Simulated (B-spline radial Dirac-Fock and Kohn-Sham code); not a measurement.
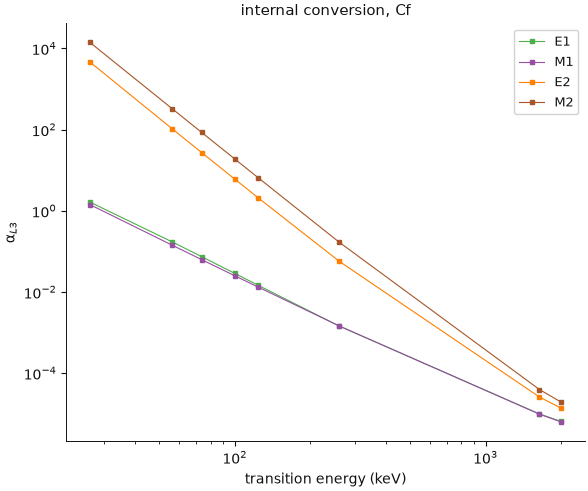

L3-subshell internal conversion coefficients against transition energy, at the marked points and joined by straight lines (also across edges). The figure is for californium (Z = 98). The calculation used a Dirac–Hartree–Slater potential of the neutral atom, no hole, surface-current nucleus (a B-spline radial code).

E1 goes from 1.64 at 26.4 keV to 6.44 × 10⁻⁶ at 2000 keV; M1 goes from 1.42 at 26.4 keV to 6.29 × 10⁻⁶ at 2000 keV; E2 goes from 4640 at 26.4 keV to 1.37 × 10⁻⁵ at 2000 keV; M2 goes from 14100 at 26.4 keV to 1.94 × 10⁻⁵ at 2000 keV.
